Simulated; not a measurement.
**Geometry relaxation of SiNH8OF**

- system: SiNH8OF
- method: RKS PBE-D4/def2-SVP

The input holds or restrains some coordinates. It belongs to a series of runs on one base structure; here: pulled along the bonds that form and break, towards end B. Figures and captions count atoms from 1; the log counts them from 0 in places.

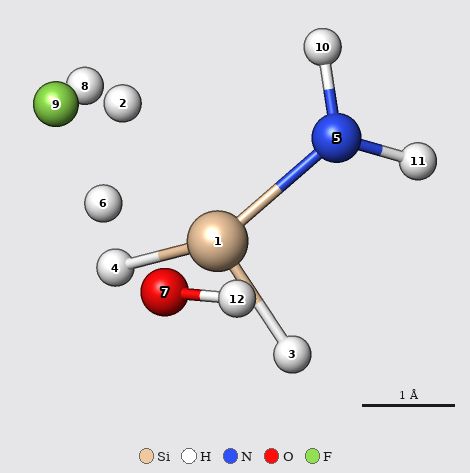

Fig. 1: The structure as given in the input (ball-and-stick view, seen at a tilt; atoms are numbered from 1 in the order of the input). Bond lengths as drawn: H–N 1.01 Å, H–O 0.95 Å, H–Si 1.46 to 1.48 Å and N–Si 1.72 Å.

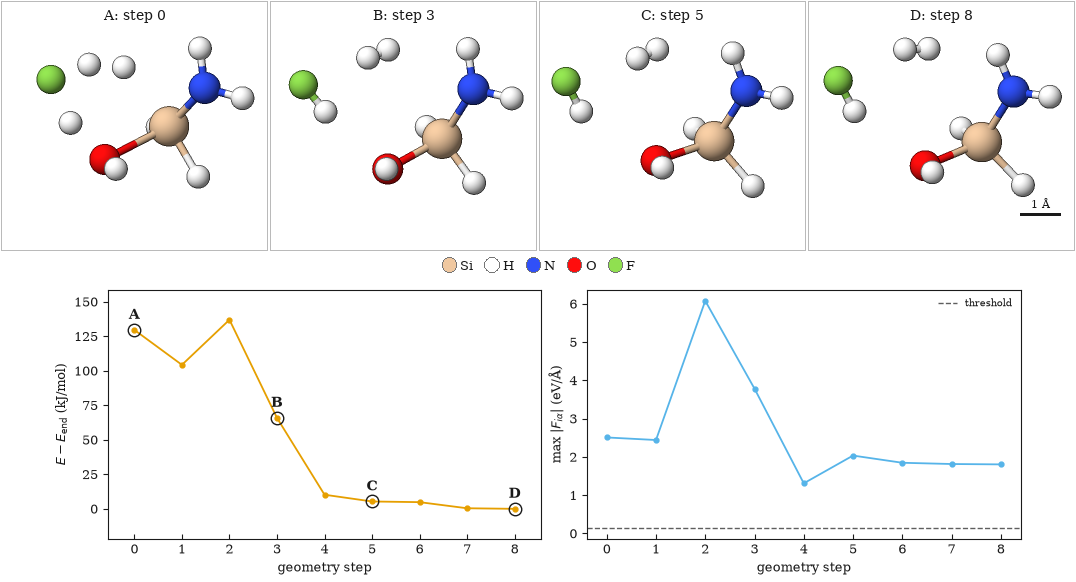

Fig. 2: Frames of the restrained relaxation (ball-and-stick view, seen on its broad side) above the curves, on which the letters mark them (the first geometry is step 0 here and step 1 in the log).

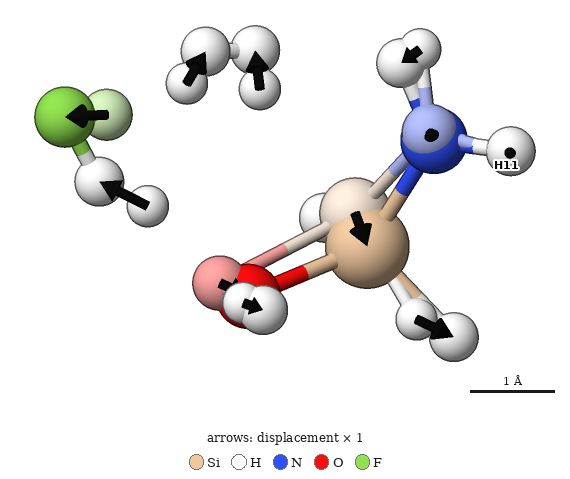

Fig. 3: Start (faint) and end (solid) with the displacements as black arrows, at true length (ball-and-stick view, seen on its broad side). The two geometries are laid on each other by the best rigid fit. The atom that moves furthest after the best rigid fit is H6 (0.65 Å). Largest moves by element: H 0.65 Å, F 0.58 Å, Si 0.44 Å, O 0.38 Å, N 0.17 Å. Among the contacts that change: Si1–O7 2.065 → 1.741 Å, H6–F9 1.203 → 0.919 Å, H2–H8 0.980 → 0.707 Å, Si1–H4 1.458 → 1.494 Å. New bonds form: H2–H8 (0.98 → 0.71 Å), H6–F9 (1.20 → 0.92 Å). Among the angles that change: H4–Si1–N5 137.6° → 115.8°, H3–Si1–O7 88.7° → 110.0°, H3–Si1–H4 102.9° → 111.0°. After 8 geometry steps the energy has fallen by 129.6 kJ/mol. The largest force component goes from 2.5 to 1.8 eV/Å. (Atoms are counted from 1 in the order of the input.)

The input that produced these results follows, with the program's output.

The input
```yaml
crystal:
  periodic: [false, false, false]
  atoms:
    - { symbol: Si, position_ang: [-0.563, -0.7223, 0.3636] }
    - { symbol: H, position_ang: [0.7976, 0.3673, 1.0589] }
    - { symbol: H, position_ang: [-1.5271, -1.528, -0.4246] }
    - { symbol: H, position_ang: [-0.0247, -1.6918, 1.3106] }
    - { symbol: "N", position_ang: [-1.4735, 0.7376, 0.4181] }
    - { symbol: H, position_ang: [1.6564, 0.0734, -0.9946] }
    - { symbol: O, position_ang: [0.6897, -0.7009, -1.2783] }
    - { symbol: H, position_ang: [1.5762, 0.707, 0.5712] }
    - { symbol: F, position_ang: [2.328, 0.8502, -0.3678] }
    - { symbol: H, position_ang: [-1.1992, 1.5136, 0.9963] }
    - { symbol: H, position_ang: [-2.4769, 0.6815, 0.3442] }
    - { symbol: H, position_ang: [0.2166, -0.2878, -1.9976] }
basis:
  gaussian: { orbitals: def2-SVP }
hamiltonian:
  xc: pbe
  dispersion: d4
relax:
  f_tol: 0.15
  max_steps: 25
  restrain:
    - { distance: [0, 6], at: 1.77, k: 30.0 }
    - { distance: [5, 8], at: 0.88, k: 30.0 }
    - { distance: [7, 1], at: 0.62, k: 30.0 }
    - { distance: [0, 1], at: 2.72, k: 30.0 }
    - { distance: [5, 6], at: 2.27, k: 30.0 }
    - { distance: [7, 8], at: 2.18, k: 30.0 }
```

Launched with:
```bash
dft run input.yaml --threads 2 --pin off --max-ram 3072MiB --backend cpu --events-out ev --progress --plain --runs-dir out
```

What the program printed
```
The last accepted step is kept in [file] (removed where the run ends without a failure and the disk answers)
Engine: dft, aarch64-unknown-linux-gnu
Functional definition: PBE
  parameter kappa = 0.804
  parameter beta = 0.06672455060314922
  exchange = pbe_x(kappa = kappa, mu = beta*pi^2/3)
  correlation = pbe_c(beta = beta)
1123 factors; their error is unknown
mean field evaluation 1: about -14231.8186 eV, gradient 7.7e1 eV
mean field evaluation 2: about -14195.9866 eV, gradient 1.4e2 eV
mean field evaluation 4: about -14242.6928 eV, gradient 1.0e1 eV
mean field evaluation 8: about -14242.8595 eV, gradient 9.0e-2 eV
mean field evaluation 16: about -14242.7995 eV, gradient 5.8e-5 eV
mean field -14242.79946557 eV, -523.4132262436 hartree, gradient 5.8e-5 eV, S^2 0.000000; 0 other end points of the search recorded, 0 dependent functions left out
the calculation of the forces begins
reference -14242.79950051 eV, -523.4132275275 hartree; 23, 23 occupied and 77, 77 virtual orbitals, 1123 factors
relax step   1: F+E_penalty+E_count = -14242.99921738 eV  Δ(F+E_penalty+E_count) = +0.000e0 eV  max|allowed force component| = 2.509e0 eV/Å  E_restraint = 44.53474565 eV  max|allowed force component, restraints' pulls added| = 2.835e1 eV/Å  Δτ_max = 0.0000 Å  (27 SCF iters, accepted)
  distance Si 0 - O 6 = 2.0653 Å
  distance H 5 - F 8 = 1.2031 Å
  distance H 7 - H 1 = 0.9795 Å
  distance Si 0 - H 1 = 1.8767 Å
  distance H 5 - O 6 = 1.2706 Å
  distance H 7 - F 8 = 1.2114 Å
these checks for a lower state are left out or cut short: starts, cluster_reference, orbital_swaps, neighbouring_geometries, increment
1123 factors; their error is unknown
mean field -14243.07373118 eV, -523.4233053186 hartree, gradient 2.5e-5 eV, S^2 0.000000; 0 other end points of the search recorded, 0 dependent functions left out
[... from here on the field's lines of each further geometry are left out, up to the last ...]
relax step   2: F+E_penalty+E_count = -14243.26126507 eV  Δ(F+E_penalty+E_count) = -2.620e-1 eV  max|allowed force component| = 2.442e0 eV/Å  E_restraint = 18.94595809 eV  max|allowed force component, restraints' pulls added| = 1.972e1 eV/Å  Δτ_max = 0.1947 Å  (33 SCF iters, accepted)
relax step   3: F+E_penalty+E_count = -14242.92272334 eV  Δ(F+E_penalty+E_count) = +3.385e-1 eV  max|allowed force component| = 6.078e0 eV/Å  E_restraint = 4.72349935 eV  max|allowed force component, restraints' pulls added| = 9.948e0 eV/Å  Δτ_max = 0.1935 Å  (33 SCF iters, accepted)
relax step   4: F+E_penalty+E_count = -14243.65947452 eV  Δ(F+E_penalty+E_count) = -7.368e-1 eV  max|allowed force component| = 3.784e0 eV/Å  E_restraint = 0.50878769 eV  max|allowed force component, restraints' pulls added| = 3.783e0 eV/Å  Δτ_max = 0.1935 Å  (29 SCF iters, accepted)
relax step   5: F+E_penalty+E_count = -14244.23622688 eV  Δ(F+E_penalty+E_count) = -5.768e-1 eV  max|allowed force component| = 1.310e0 eV/Å  E_restraint = 0.27622547 eV  max|allowed force component, restraints' pulls added| = 2.256e0 eV/Å  Δτ_max = 0.1978 Å  (34 SCF iters, accepted)
relax step   6: F+E_penalty+E_count = -14244.28695981 eV  Δ(F+E_penalty+E_count) = -5.073e-2 eV  max|allowed force component| = 2.035e0 eV/Å  E_restraint = 0.16530793 eV  max|allowed force component, restraints' pulls added| = 1.092e0 eV/Å  Δτ_max = 0.2000 Å  (34 SCF iters, accepted)
relax step   7: F+E_penalty+E_count = -14244.29198190 eV  Δ(F+E_penalty+E_count) = -5.022e-3 eV  max|allowed force component| = 1.847e0 eV/Å  E_restraint = 0.15301420 eV  max|allowed force component, restraints' pulls added| = 6.240e-1 eV/Å  Δτ_max = 0.1998 Å  (28 SCF iters, accepted)
relax step   8: F+E_penalty+E_count = -14244.33791956 eV  Δ(F+E_penalty+E_count) = -4.594e-2 eV  max|allowed force component| = 1.815e0 eV/Å  E_restraint = 0.15240124 eV  max|allowed force component, restraints' pulls added| = 1.701e-1 eV/Å  Δτ_max = 0.1755 Å  (28 SCF iters, accepted)
the calculation of the forces begins
reference -14244.16686443 eV, -523.4634772246 hartree; 23, 23 occupied and 77, 77 virtual orbitals, 1123 factors
relax step   9: F+E_penalty+E_count = -14244.34214095 eV  Δ(F+E_penalty+E_count) = -4.221e-3 eV  max|allowed force component| = 1.805e0 eV/Å  E_restraint = 0.15056019 eV  max|allowed force component, restraints' pulls added| = 3.425e-2 eV/Å  Δτ_max = 0.0623 Å  (28 SCF iters, accepted)
  distance Si 0 - O 6 = 1.7412 Å
  distance H 5 - F 8 = 0.9185 Å
  distance H 7 - H 1 = 0.7067 Å
  distance Si 0 - H 1 = 2.7271 Å
  distance H 5 - O 6 = 2.2576 Å
  distance H 7 - F 8 = 2.1816 Å
1123 factors; their error is unknown
mean field -14244.16682871 eV, -523.4634759121 hartree, gradient 1.9e-5 eV, S^2 0.000000; 1 other end points of the search recorded, 0 dependent functions left out
the calculation of the forces begins
reference -14244.16686443 eV, -523.4634772246 hartree; 23, 23 occupied and 77, 77 virtual orbitals, 1123 factors
Total energy: -14244.34217666 eV, -523.4699198305 hartree
Atom 0 at    -0.791441    -0.933290     0.051505 Å, force     0.392277    -0.066574    -0.766803 eV/Å
Atom 1 at     0.958583     0.614900     1.457862 Å, force    -1.692650    -0.783852     1.723538 eV/Å
Atom 2 at    -1.961425    -1.796041    -0.332874 Å, force    -0.014375    -0.014118    -0.002323 eV/Å
Atom 3 at     0.021414    -1.580803     1.124864 Å, force     0.020429     0.014388    -0.003356 eV/Å
Atom 4 at    -1.511354     0.577799     0.462568 Å, force     0.008940    -0.015866     0.007766 eV/Å
Atom 5 at     2.273466     0.272718    -0.926890 Å, force    -0.952805    -1.159776    -0.301890 eV/Å
Atom 6 at     0.342498    -0.846402    -1.266990 Å, force    -0.224240     0.156645     0.700495 eV/Å
Atom 7 at     1.460111     0.857534     1.023093 Å, force     1.805032     0.891538    -1.553539 eV/Å
Atom 8 at     2.750539     1.031808    -0.727229 Å, force     0.646985     0.976473     0.213765 eV/Å
Atom 9 at    -1.007298     1.378997     0.841181 Å, force     0.009751     0.023482    -0.006529 eV/Å
Atom 10 at    -2.501522     0.761545     0.303786 Å, force    -0.001392    -0.005661     0.000145 eV/Å
Atom 11 at    -0.033469    -0.338966    -2.010877 Å, force     0.002047    -0.016680    -0.011268 eV/Å
Dipole moment:    -0.595606     0.128303    -0.098413 e Å
```

Trajectory as extended XYZ (Å, eV, eV/Å), 9 frames, from step=1 to step=9
```
12
Properties=species:S:1:pos:R:3:forces:R:3 step=1 energy=-14242.99922
Si   -0.5630   -0.7223    0.3636    1.3140   0.7841  -2.3567
H     0.7976    0.3673    1.0589    0.1441   0.1163   0.2009
H    -1.5271   -1.5280   -0.4246   -0.4621  -0.3778  -0.2501
H    -0.0247   -1.6918    1.3106    0.2914  -0.3896   0.6752
N    -1.4735    0.7376    0.4181    0.2743  -0.2755   0.2009
H     1.6564    0.0734   -0.9946   -0.8746  -0.4027   0.2571
O     0.6897   -0.7009   -1.2783    0.9766   0.2478   2.5087
H     1.5762    0.7070    0.5712   -0.7682  -0.4128   0.1111
F     2.3280    0.8502   -0.3678    0.2479  -0.2266  -0.7718
H    -1.1992    1.5136    0.9963    0.3290   0.6285   0.4285
H    -2.4769    0.6815    0.3442   -0.7521  -0.1294  -0.2090
H     0.2166   -0.2878   -1.9976   -0.7203   0.4375  -0.7949
12
Properties=species:S:1:pos:R:3:forces:R:3 step=2 energy=-14243.26126
Si   -0.6338   -0.7942    0.2684    2.3006   1.4187  -1.9135
H     0.9415    0.4800    1.1259   -2.3043  -0.7680   2.3483
H    -1.5539   -1.5492   -0.4443   -2.0773  -1.4920  -0.8796
H    -0.0266   -1.6922    1.3070    0.1723   0.4098   0.0342
N    -1.4754    0.7260    0.4161    0.7030  -0.4159   0.3713
H     1.7770    0.1669   -0.9519    0.6056   0.6399   0.8086
O     0.5579   -0.7886   -1.2585    0.2501   0.3656   2.4417
H     1.4760    0.6852    0.6871    1.5045   0.6743  -1.1484
F     2.4131    0.8608   -0.4847   -0.2672  -0.9952  -1.8641
H    -1.1914    1.5111    0.9983    0.2270   0.0957   0.1060
H    -2.4838    0.6837    0.3423   -0.5105  -0.0911  -0.1260
H     0.1996   -0.2895   -2.0057   -0.6038   0.1583  -0.1785
12
Properties=species:S:1:pos:R:3:forces:R:3 step=3 energy=-14242.92272
Si   -0.6924   -0.8549    0.1770    3.2401   2.3532  -0.1361
H     0.9858    0.5418    1.2321   -5.7783  -1.9362   6.0775
H    -1.6031   -1.5830   -0.4625   -3.5643  -2.3986  -1.3342
H    -0.0251   -1.6769    1.3001   -0.1434   0.6558  -0.5108
N    -1.4677    0.7151    0.4194    0.3620  -0.7517   0.1136
H     1.9325    0.2798   -0.9294   -3.0362  -3.2792  -1.4053
O     0.4152   -0.8870   -1.2425    0.3420   0.9850   0.9820
H     1.4135    0.6915    0.8102    5.6034   2.0456  -5.4011
F     2.5211    0.8703   -0.6444    3.1585   2.9956   0.9030
H    -1.1859    1.5091    0.9989    0.2419  -0.1960   0.0000
H    -2.4845    0.6829    0.3418   -0.1521  -0.0001  -0.0622
H     0.1907   -0.2889   -2.0006   -0.2735  -0.4733   0.7737
12
Properties=species:S:1:pos:R:3:forces:R:3 step=4 energy=-14243.65948
Si   -0.7326   -0.8886    0.1150    1.8889   1.5257   0.1972
H     1.0124    0.6073    1.4109   -2.5826  -0.6992   3.7836
H    -1.7205   -1.6482   -0.4771   -2.5087  -1.4756  -0.4781
H    -0.0354   -1.6491    1.2694   -0.2285   0.5403  -0.6199
N    -1.4655    0.6942    0.4192    0.1121  -0.7330  -0.0585
H     2.0347    0.3225   -0.9472   -2.0620  -2.2519  -0.6269
O     0.3288   -0.9577   -1.2608    0.8298   0.9674   0.5579
H     1.3974    0.7151    0.8735    2.6744   0.8392  -3.5040
F     2.6629    0.9344   -0.7594    1.8948   1.9158   0.4437
H    -1.1728    1.4898    0.9955    0.2566  -0.3418  -0.0757
H    -2.4861    0.6820    0.3394    0.0006   0.0366  -0.0627
H     0.1769   -0.3019   -1.9785   -0.2756  -0.3234   0.4433
12
Properties=species:S:1:pos:R:3:forces:R:3 step=5 energy=-14244.23623
Si   -0.7525   -0.8943    0.0735    0.4440   0.3941  -0.4866
H     1.0433    0.6147    1.5060   -0.4473  -0.0935   1.3099
H    -1.8856   -1.7139   -0.3903   -0.5903  -0.2487   0.0478
H    -0.0278   -1.5776    1.2096   -0.0346   0.1326  -0.2821
N    -1.4641    0.6701    0.4124   -0.1639  -0.4547  -0.1230
H     2.1943    0.2982   -0.8872   -0.2687  -0.3816  -0.1638
O     0.3453   -0.9361   -1.2696    0.3165   0.5009   0.8277
H     1.3006    0.6678    0.8233    0.6363   0.3046  -1.1093
F     2.7366    1.0577   -0.7996   -0.0031   0.0754  -0.0151
H    -1.1336    1.4484    0.9883    0.2204  -0.2422  -0.0910
H    -2.4856    0.6888    0.3321    0.0848   0.0691  -0.0342
H     0.1291   -0.3239   -1.9985   -0.1940  -0.0560   0.1197
12
Properties=species:S:1:pos:R:3:forces:R:3 step=6 energy=-14244.28696
Si   -0.8121   -0.9447    0.1040    0.8066   0.1959  -0.7729
H     1.0053    0.6218    1.4118   -1.0447  -0.3658   2.0355
H    -1.9391   -1.7981   -0.3806   -0.1590  -0.0772  -0.0034
H    -0.0313   -1.6389    1.1859   -0.1046   0.1176  -0.1003
N    -1.5472    0.5576    0.5204   -1.0922   0.7499  -0.0114
H     2.3825    0.2516   -0.9301   -0.8068  -1.0321  -0.1969
O     0.3761   -0.7712   -1.1607   -0.2908   0.0253   0.4354
H     1.3606    0.7578    0.8103    1.1946   0.5293  -1.7998
F     2.8125    1.0553   -0.7968    0.4891   0.8474   0.1002
H    -1.0921    1.3977    0.9093   -0.0247  -0.5108  -0.1761
H    -2.5343    0.7774    0.2480    0.9750  -0.3627   0.2658
H     0.0192   -0.2662   -1.9213    0.0575  -0.1169   0.2240
12
Properties=species:S:1:pos:R:3:forces:R:3 step=7 energy=-14244.29198
Si   -0.8142   -0.9172    0.0613    0.2369  -0.6464  -0.8087
H     1.0058    0.6026    1.4024   -1.5064  -0.8366   1.8473
H    -1.9793   -1.7672   -0.3906    0.0819  -0.0190   0.0536
H    -0.0696   -1.5921    1.1571    0.1649  -0.0821   0.0811
N    -1.5682    0.5592    0.4882    0.3171   0.2882  -0.0552
H     2.3365    0.2480   -0.8999   -0.9368  -1.2436  -0.2041
O     0.3783   -0.8306   -1.2023   -0.3535   0.3706   0.6309
H     1.4502    0.8691    0.9208    1.5933   0.9509  -1.6626
F     2.8020    1.0304   -0.7856    0.6309   1.0544   0.1149
H    -1.0064    1.3765    0.7526   -0.4994  -0.0282   0.0435
H    -2.5813    0.6691    0.4092    0.2179   0.2645   0.0197
H     0.0465   -0.2479   -1.9132    0.0533  -0.0727  -0.0605
12
Properties=species:S:1:pos:R:3:forces:R:3 step=8 energy=-14244.33792
Si   -0.8081   -0.9430    0.0562    0.5190  -0.0346  -0.7958
H     0.9624    0.6218    1.4194   -1.7089  -0.7589   1.6606
H    -1.9681   -1.8057   -0.3469   -0.0494  -0.0289  -0.0120
H    -0.0032   -1.5889    1.1353    0.0107  -0.0031   0.0310
N    -1.5232    0.5691    0.4638    0.0575  -0.0160   0.0393
H     2.2924    0.2558   -0.9046   -0.9064  -1.1676  -0.2289
O     0.3498   -0.8447   -1.2412   -0.2573   0.1257   0.6838
H     1.4815    0.8588    1.0013    1.8148   0.8664  -1.4767
F     2.7414    1.0463   -0.7702    0.6044   0.9849   0.1363
H    -1.0228    1.3579    0.8675    0.0907   0.0756   0.0215
H    -2.5033    0.7752    0.2932   -0.1701  -0.0278  -0.0423
H     0.0012   -0.3028   -1.9739   -0.0050  -0.0157  -0.0168
12
Properties=species:S:1:pos:R:3:forces:R:3 step=9 energy=-14244.34214
Si   -0.7914   -0.9333    0.0515    0.3923  -0.0666  -0.7668
H     0.9586    0.6149    1.4579   -1.6926  -0.7839   1.7235
H    -1.9614   -1.7960   -0.3329   -0.0144  -0.0141  -0.0023
H     0.0214   -1.5808    1.1249    0.0204   0.0144  -0.0034
N    -1.5114    0.5778    0.4626    0.0089  -0.0159   0.0078
H     2.2735    0.2727   -0.9269   -0.9528  -1.1598  -0.3019
O     0.3425   -0.8464   -1.2670   -0.2242   0.1566   0.7005
H     1.4601    0.8575    1.0231    1.8050   0.8915  -1.5535
F     2.7505    1.0318   -0.7272    0.6470   0.9765   0.2138
H    -1.0073    1.3790    0.8412    0.0098   0.0235  -0.0065
H    -2.5015    0.7615    0.3038   -0.0014  -0.0057   0.0001
H    -0.0335   -0.3390   -2.0109    0.0020  -0.0167  -0.0113
```

Results in brief

```json
{"quantity": "outcome", "value": "converged under the restraints of the input"}
{"quantity": "total energy", "value": "−14244.3422 eV"}
{"quantity": "mean-field energy", "value": "−14244.1669 eV"}
{"quantity": "largest force (length of the vector) at the end, held atoms and coordinates included", "value": "2.543 eV/Å"}
{"quantity": "hardware", "value": "2 threads of Arm Neoverse V1, 24 GiB of memory available, shared host"}
{"quantity": "wall time", "value": "19 s (CPU time 36 s)"}
{"quantity": "peak memory", "value": "0.15 GiB"}
```
